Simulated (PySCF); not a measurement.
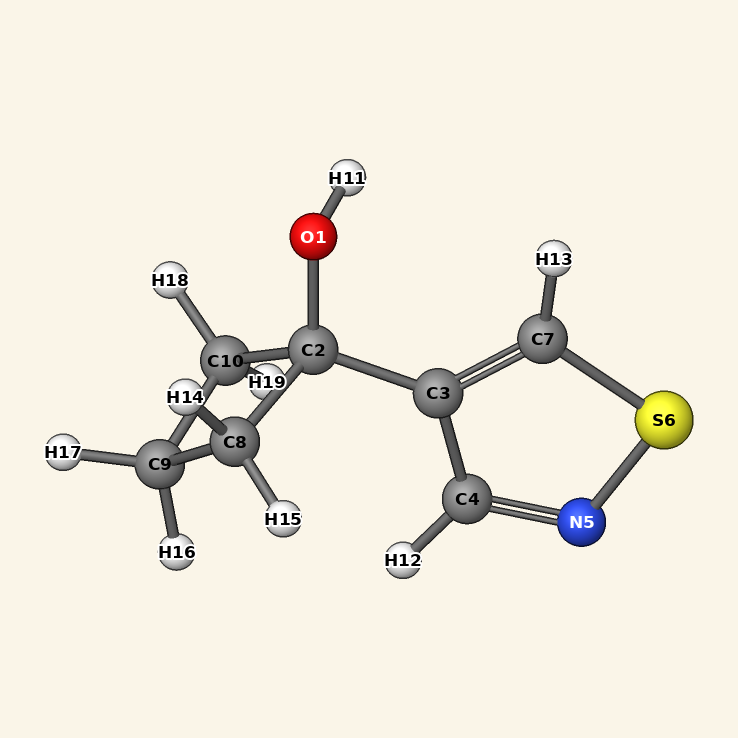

The questions are on Hirshfeld charges. Computed geometry: GFN2-xTB optimisation. No frequency run is at hand to confirm it as a minimum. Level of theory: PBE0/pcSseg-1, gas phase (PySCF 2.14.0).

List the Hirshfeld charges.

| atom | value (e) |
| --- | --- |
| O1 | −0.21 |
| C2 | 0.09 |
| C3 | −0.03 |
| C4 | 0.00 |
| N5 | −0.20 |
| S6 | 0.17 |
| C7 | −0.09 |
| C8 | −0.08 |
| C9 | −0.07 |
| C10 | −0.08 |
| H11 | 0.16 |
| H12 | 0.06 |
| H13 | 0.05 |
| H14 | 0.05 |
| H15 | 0.04 |
| H16 | 0.04 |
| H17 | 0.04 |
| H18 | 0.04 |
| H19 | 0.03 |

Run time: the PBE0/pcSseg-1 NMR shielding run behind this (19 atoms in its input) took 44 s of wall time on one thread of Arm Neoverse V1, with a peak memory of 1 GiB. The host was shared, so the time is rough.
